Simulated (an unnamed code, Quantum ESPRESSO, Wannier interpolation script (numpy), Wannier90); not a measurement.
# free-standing square Ru monolayer, spacing 3.288 A: intrinsic Hall effects, part 2 of 3

Aim: the intrinsic anomalous Hall and Nernst conductivities of free-standing square Ru monolayer, spacing 3.288 A, and how far they are converged.

unnamed code; PBEsol, plane waves, spinors with spin–orbit coupling; Wannier interpolation.

So far. Step 2 (SCF on spinors): The run ends ferromagnetic, in the typed pattern.

## 4. Interpolation on dense meshes

Level of this step: Wannier interpolation of PBEsol plane-wave DFT on spinors with spin-orbit coupling, norm-conserving fully relativistic potentials; rigid bands, intrinsic parts; majority spin along the axis (Wannier interpolation script (numpy)).

The Berry curvature peaks sharply where spin–orbit coupling splits states near the Fermi energy, so the sum is repeated on finer meshes, and a temperature smooths the occupation step.

A script picks the subspace from the projections, lowers the spread by a short descent, and takes spin and orbital operators from the orthonormalised projections. Pairs of states closer than 0.02 eV are damped in the spin and orbital sums (the key broadening serves the optics alone). Meshes are rounded to multiples of the Wannier mesh, and the results are averaged over the point group, which imposes its zeros and equalities. The tops of the windows are set anew from the energies on the Wannier mesh. The cell holds 14.0 Å along the normal, vacuum included. Logs give S/cm of that cell; tables and results give the sheet's conductance, and components with a current or field along the normal have no meaning. The axis is that of the majority spin, which the programs print as a positive magnetization.

File berry.in:

```
seed = w
model = projections
fermi_energy = -1.92804
temperature = 100
threads = 2
electrons = 8
moments = -0.000 -0.000 2.313
meshes = 48 48 1  108 108 1  160 160 1
reduce_mesh = true
outer_window = -5.35 35.70
frozen_window = -5.35 1.07
subspace_iterations = 15
spread_steps = 150
start = atomic
broadening = 0.2
plane = -0.5 -0.5 -0.0  1 0 0  0 1 0
plane_points = 61
node_window = 0.2
node_mesh = 14
tight_binding_limit = true
bands_file = bands.tsv
path = 0 0 0  0 0.5 0  0.5 0.5 0  0 0 0
check_window = 1.5
```

Launch:

```bash
$ python berry.py berry.in
```

The program printed:

```text
Wannier interpolation of Berry-phase quantities

 bands 185, functions 18, k-points 16 (4 4 1), neighbours 6
 states in the outer window: 137 to 176; frozen: 10 to 14
 subspace: Omega_I = 17.8559 A^2 after 15 iterations; least singular value of the projections 1.35e-01; spread descent 144 steps; share on the trial orbitals 0.9488
 total spread 23.0032 A^2
   n      centre (A)                     spread (A^2)
   1   -0.0031    0.0049    6.0357     1.9113
   2    0.0015   -0.0018    6.0770     1.5284
   3    0.0026   -0.0048    7.9687     1.9158
   4   -0.0014   -0.0003    7.9243     1.5291
   5    0.5209    0.5198    6.9973     1.3672
   6   -0.5528   -0.5527    6.9982     1.2655
[...]
sums are averaged over 16 operations of the point group (8 with time reversal)
 Fermi level of the model for 8 electrons at 100 K: -1.9344 eV (-6 meV from the typed one)

 bands on the path within 1.5 eV of the Fermi level: miss against the run's own, r.m.s. 17.3 meV, largest 118 meV (636 levels)
 model ready after 4 s

 anomalous Hall conductivity at the Fermi level (S/cm)
   mesh            T = 0: yz          zx          xy    |  T: yz          zx          xy       seconds   points summed
   48   48    1          0.0         0.0      -123.7  |         0.0         0.0      -124.1       0.6      2304
  108  108    1          0.0         0.0      -125.7  |         0.0         0.0      -127.5       0.5      1680
  160  160    1          0.0         0.0      -121.8  |         0.0         0.0      -125.3       1.0      3696
 mesh 48 48 1: spin Hall z:xy x:yz y:zx     -42.9       1.1       8.5; orbital     371.9    -122.9     -30.6; Nernst   0.000   0.000  -0.346
 mesh 108 108 1: spin Hall z:xy x:yz y:zx     -46.6       1.2       9.6; orbital     372.3    -123.3     -30.6; Nernst   0.000   0.000  -0.267
 mesh 160 160 1: spin Hall z:xy x:yz y:zx     -45.3       1.2       9.4; orbital     372.4    -123.0     -31.2; Nernst   0.000   0.000  -0.255
 without the off-diagonal position elements, mesh 108 108 1, at T:         0.0         0.0      -125.6
 largest part removed by the averaging on the shifted mesh 48 48 1 (noise of model and mesh): ahc 0, shc 1, ohc 2

 at the Fermi level, T = 100 K: states below 8.002, density of states 2.470 /eV a cell
 anomalous Nernst conductivity yz zx xy (A/(m K)):     0.000     0.000    -0.255
 plasma energies xx yy zz (eV):    3.293    3.293    0.000
 spin moment of the model (muB):    0.000    0.000    2.996
 orbital moment about the atoms (muB):   0.0000   0.0000   0.4100
 spin Hall conductivity ((hbar/e) S/cm); rows current, columns field
   x         0.0        0.0        0.0
             0.0        0.0        1.2
             0.0       -9.4        0.0
   y         0.0        0.0       -1.2
             0.0        0.0        0.0
             9.4        0.0        0.0
   z         0.0      -45.3        0.0
            45.3        0.0        0.0
             0.0        0.0        0.0
 orbital (atom-centred) Hall conductivity ((hbar/e) S/cm); rows current, columns field
   x         0.0        0.0        0.0
             0.0        0.0     -123.0
             0.0       31.2        0.0
   y         0.0        0.0      123.0
             0.0        0.0        0.0
           -31.2        0.0        0.0
   z         0.0      372.4        0.0
          -372.4        0.0        0.0
             0.0        0.0        0.0
[...]
curvature map on 61 x 61 points: largest |Omega| x y z (A^2)        0.0        0.0       12.4

 touching points of neighbouring bands within 0.2 eV: 8 found (0 s; the search isn't exhaustive)
    k (fractional)              lower band  E-EF (eV)  Chern number
   0.2448  -0.2675   0.0000        8      -0.126 line or unresolved
  -0.2668   0.2457   0.0000        8      -0.125 line or unresolved
   0.2527   0.3290   0.0000        8       0.053 line or unresolved
  -0.3529  -0.1863   0.0000        8      -0.066 line or unresolved
  -0.1852  -0.3535   0.0000        8      -0.065 line or unresolved
  -0.2726  -0.2956   0.0000        9       0.085 line or unresolved
  -0.3257   0.2638   0.0000        9       0.108 line or unresolved
   0.2638  -0.3257   0.0000        9       0.108 line or unresolved

 done after 7 s
```

Elapsed: 7.3 s, on 2 threads of Arm Neoverse V2, shared host; peak memory 0.29 GiB; 9.7 s of CPU time.

The model follows the run's bands within 1.5 eV of the Fermi energy to 17 meV r.m.s. and 118 meV at worst, inside the 50 and 400 meV that were set as limits.

Wannier model against the run's bands. Electronic bands along the path, in eV, zero at the Fermi level of the self-consistent run; # counts the bands kept:

| point | #5 | #6 | #7 | #8 | #9 | #10 | #11 | #12 |
| --- | --- | --- | --- | --- | --- | --- | --- | --- |
| Γ | -1.49 | -1.35 | -1.08 | -0.85 | 0.17 | 0.53 | 0.68 | 1.23 |
| X | -1.34 | -1.04 | -0.59 | 0.51 | 0.62 | 0.71 | 1.49 | 1.95 |
| M | -0.99 | -0.34 | -0.31 | -0.09 | 0.80 | 1.60 | 4.58 | 4.86 |
| Γ | -1.49 | -1.35 | -1.08 | -0.85 | 0.17 | 0.53 | 0.68 | 1.23 |

The same for DFT:

| point | #5 | #6 | #7 | #8 | #9 | #10 | #11 | #12 |
| --- | --- | --- | --- | --- | --- | --- | --- | --- |
| Γ | -1.49 | -1.35 | -1.08 | -0.85 | 0.17 | 0.53 | 0.68 | 1.23 |
| X | -1.34 | -1.04 | -0.59 | 0.51 | 0.62 | 0.70 | 1.49 | 1.95 |
| M | -0.99 | -0.34 | -0.31 | -0.09 | 0.80 | 1.60 | 4.19 | 4.45 |
| Γ | -1.49 | -1.35 | -1.08 | -0.85 | 0.17 | 0.53 | 0.68 | 1.23 |

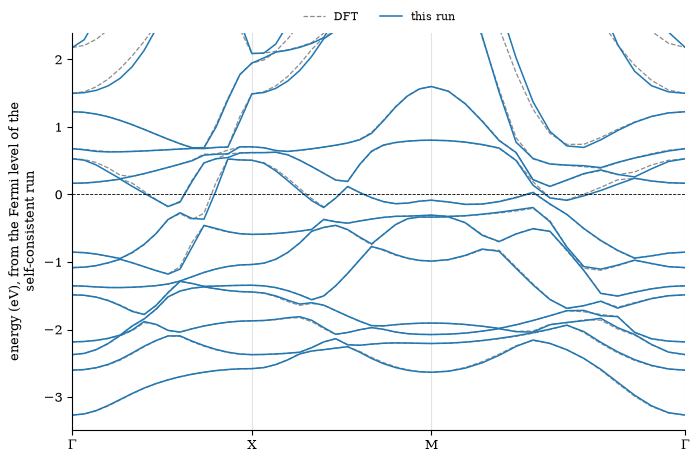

Electronic bands along the path; dashed: DFT.

On the meshes from coarse to fine the Hall conductance at 100 K reads -0.448, -0.461 and -0.453 e²/h. The last step changes it by about 2 %, so at the Fermi energy the sum has settled for this model.

On the meshes from coarse to fine the spin Hall component z:xy at 100 K reads -0.155, -0.168 and -0.164 (hbar/e) e²/h. The last step changes it by about 3 %, so at the Fermi energy the sum has settled for this model.

T = 100 K, mesh [160, 160, 1]. Anomalous Hall conductivity, xy against shift of the Fermi energy, zero at the neutral filling:

| shift of the Fermi energy (eV) | anomalous Hall conductivity, xy (e²/h) |
| --- | --- |
| -1.4 | -1.23 |
| -1.2 | -2.01 |
| -1.0 | -0.538 |
| -0.8 | -0.404 |
| -0.6 | -0.517 |
| -0.4 | -0.794 |
| -0.2 | -2.43 |
| 0.0 | -0.453 |
| 0.2 | 0.257 |
| 0.4 | 0.985 |
| 0.6 | 2.14 |
| 0.8 | 0.527 |
| 1.0 | 0.284 |
| 1.2 | 0.190 |
| 1.4 | 0.141 |

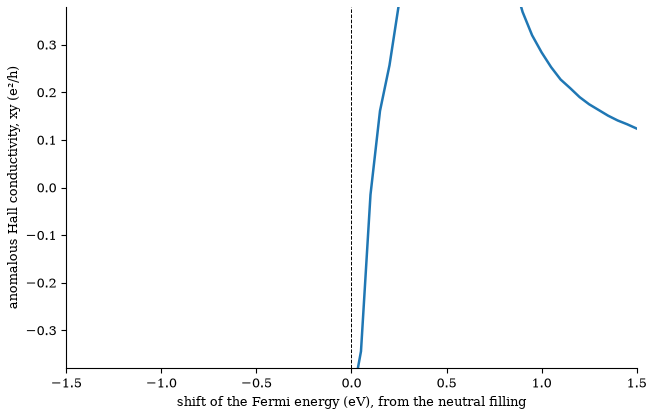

Anomalous Hall conductivity, xy, plotted against shift of the Fermi energy.

T = 100 K, mesh [160, 160, 1]. Anomalous Nernst conductivity, xy against shift of the Fermi energy, zero at the neutral filling:

| shift of the Fermi energy (eV) | anomalous Nernst conductivity, xy (nA/K) |
| --- | --- |
| -1.4 | -0.102 |
| -1.2 | -0.246 |
| -1.0 | -0.171 |
| -0.8 | 0.003 |
| -0.6 | 0.108 |
| -0.4 | 1.07 |
| -0.2 | -0.294 |
| 0.0 | -0.357 |
| 0.2 | -0.183 |
| 0.4 | -0.636 |
| 0.6 | 0.403 |
| 0.8 | 0.265 |
| 1.0 | 0.07 |
| 1.2 | 0.028 |
| 1.4 | 0.0200 |

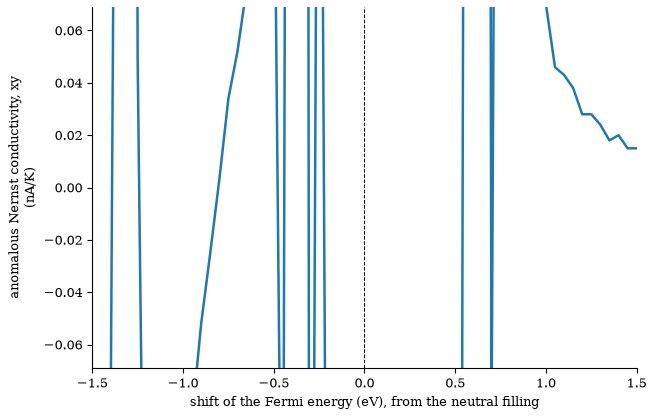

Anomalous Nernst conductivity, xy, plotted against shift of the Fermi energy.

Bands and moments of 0 K. The anomalous Nernst conductivity, xy by T:

| T (K) | anomalous Nernst conductivity, xy (nA/K) |
| --- | --- |
| 50 | -0.188 |
| 100 | -0.357 |
| 150 | -0.543 |
| 200 | -0.792 |
| 300 | -1.42 |
| 400 | -2.10 |
| 500 | -2.73 |

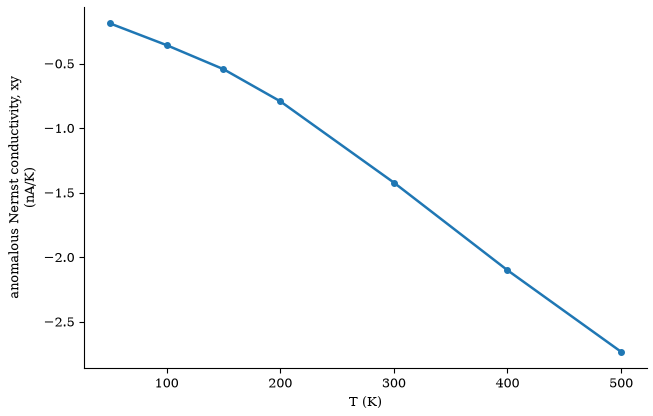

Anomalous Nernst conductivity, xy against T.

T = 100 K, mesh [160, 160, 1]. The spin Hall conductivity, z:xy by shift of the Fermi energy, zero at the neutral filling:

| shift of the Fermi energy (eV) | spin Hall conductivity, z:xy ((hbar/e) e²/h) |
| --- | --- |
| -1.4 | 0.412 |
| -1.2 | 0.898 |
| -1.0 | 0.183 |
| -0.8 | 0.027 |
| -0.6 | -0.115 |
| -0.4 | -0.787 |
| -0.2 | -1.26 |
| 0.0 | -0.164 |
| 0.2 | 0.046 |
| 0.4 | 0.46 |
| 0.6 | 0.999 |
| 0.8 | 0.298 |
| 1.0 | 0.179 |
| 1.2 | 0.127 |
| 1.4 | 0.0990 |

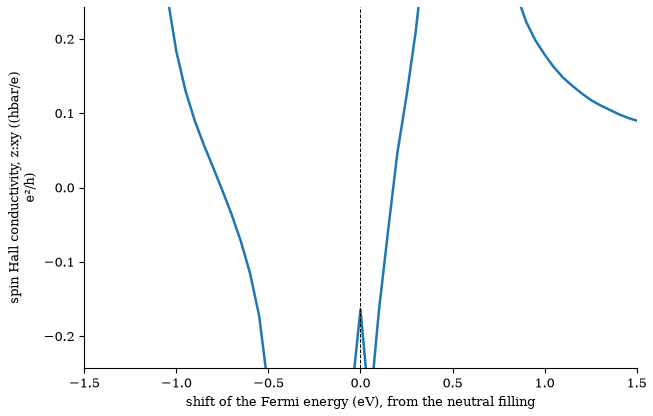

Spin Hall conductivity, z:xy against shift of the Fermi energy.

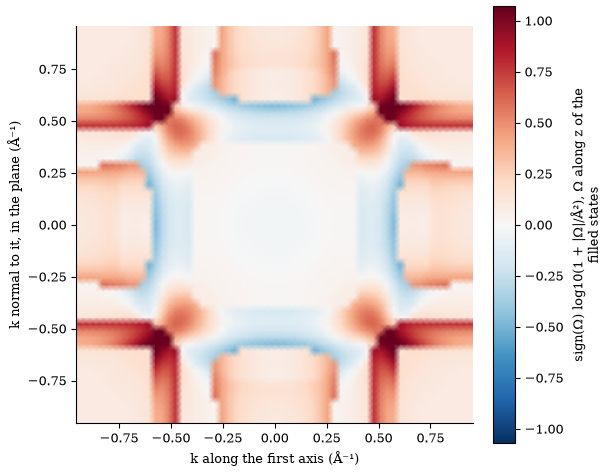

Sign(Ω) log10(1 + |Ω|/Å²), Ω along z of the filled states over k along [1.0, 0.0, 0.0] and k along [0.0, 1.0, 0.0].

## 5. A second gauge

The Hall conductivity doesn't hang on the choice of functions if both span the same states, so a second set is a check.

File berry.in:

```
seed = w
model = tb_file
fermi_energy = -1.92804
temperature = 100
threads = 2
electrons = 8
moments = -0.000 -0.000 2.313
meshes = 48 48 1  108 108 1
all_quantities = false
reduce_mesh = true
bands_file = bands.tsv
path = 0 0 0  0 0.5 0  0.5 0.5 0  0 0 0
check_window = 1.5
```

Launch:

```bash
$ python berry.py berry.in
```

The program printed:

```text
Wannier interpolation of Berry-phase quantities

 model read from w_tb: 18 functions, 25 lattice vectors, mesh 4 4 1
 total spread 23.3230 A^2
   n      centre (A)                     spread (A^2)
   1   -0.3937   -0.3938    6.3389     1.6644
   2    0.0000    0.0000    7.0000     0.9244
   3    0.3937    0.3938    7.6608     1.6642
   4   -0.4125    0.4172    7.6472     1.4677
   5    0.5212   -0.5214    7.0012     1.3687
   6    0.4125   -0.4172    6.3528     1.4676
[...]
sums are averaged over 16 operations of the point group (8 with time reversal)
 Fermi level of the model for 8 electrons at 100 K: -1.9149 eV (+13 meV from the typed one)

 bands on the path within 1.5 eV of the Fermi level: miss against the run's own, r.m.s. 19.7 meV, largest 145 meV (636 levels)
 model ready after 0 s

 anomalous Hall conductivity at the Fermi level (S/cm)
   mesh            T = 0: yz          zx          xy    |  T: yz          zx          xy       seconds   points summed
   48   48    1          0.0         0.0       -77.6  |         0.0         0.0       -80.0       0.3      2304
  108  108    1          0.0         0.0       -84.4  |         0.0         0.0       -85.8       0.2      1680
 largest part removed by the averaging on the shifted mesh 48 48 1 (noise of model and mesh): ahc 0

 at the Fermi level, T = 100 K: states below 8.006, density of states 2.317 /eV a cell
 anomalous Nernst conductivity yz zx xy (A/(m K)):     0.000     0.000    -0.420

[...]
done after 1 s
```

It took 0.98 s on 2 threads; peak memory 0.08 GiB.

Numbers from this step:

| Item | Value |
| --- | --- |
| miss along the path near the Fermi energy, r.m.s. | 0.01966 eV |
| total spread | 23.32 Å² |

On the same mesh the Hall value goes from -0.461 to -0.310 e²/h, a change of 33 %, so this choice matters. The Nernst value goes from -0.37 to -0.59 nA/K.

[end of part 2 of 3]

[Logs and program files are shortened in this print: banners, set-up blocks, solver, clock and traceback lines can be left out without a mark of their own.]

[Logs are printed without paths, hosts, clocks, repeated set-up lines and the standing remarks that a program may print on its own settings, such as how far it seeks lower states.]

[Hosts, paths, dates, database ids (printed as entryN), source tags and the programs' standing remarks are cut or masked in the printed files.]

[Where a cell is said to come from a database of computed structures, the database is the Materials Project.]

[Lattice constants of own cells that a recipe calls measured were typed without a cited source.]

[This study's Quantum ESPRESSO runs used version 7.5.]
